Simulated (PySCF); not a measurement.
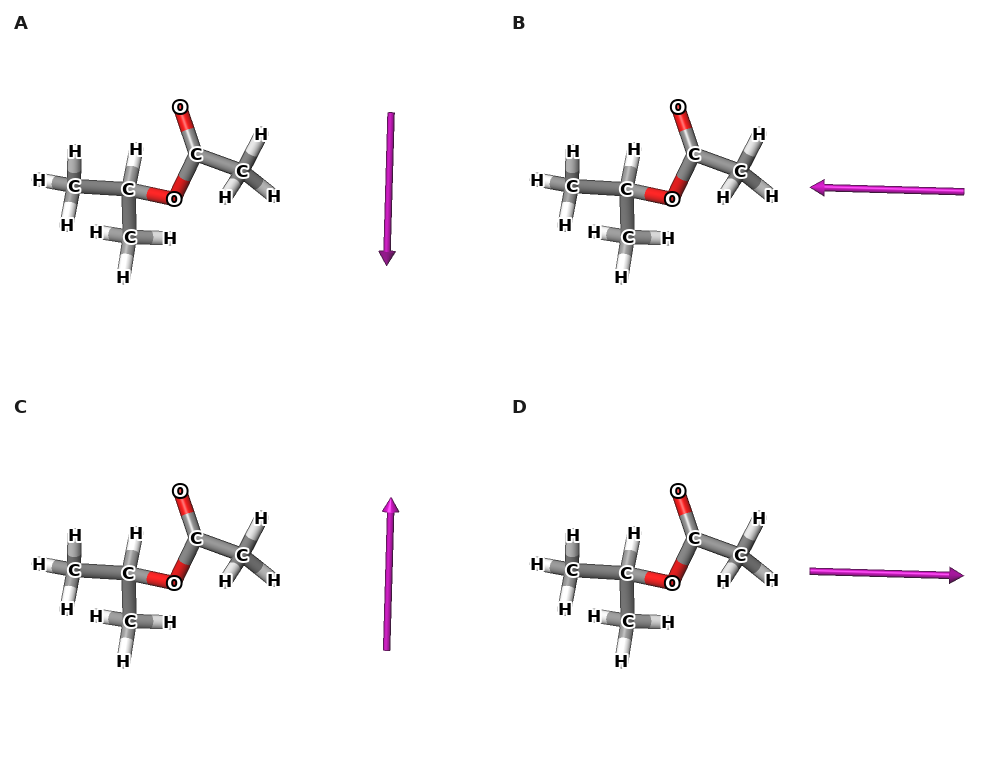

The same molecule four times, each with an arrow. The geometry was computed by an optimisation with PBE0-D3(BJ)/def2-TZVP. No frequency run is at hand to confirm it as a minimum. Method: KT3/pcSseg-2, gas phase (PySCF 2.14.0).

**Which arrow points along the dipole moment, from the negative to the positive end?**

A. The dipole moment is 1.91 D.

The KT3/pcSseg-2 NMR shielding run behind this (17 atoms in its input) took 2.5 min on 2 threads of Intel Xeon at 2.5 GHz, with a peak memory of 2 GiB. The host was shared with other jobs, which can slow a run.
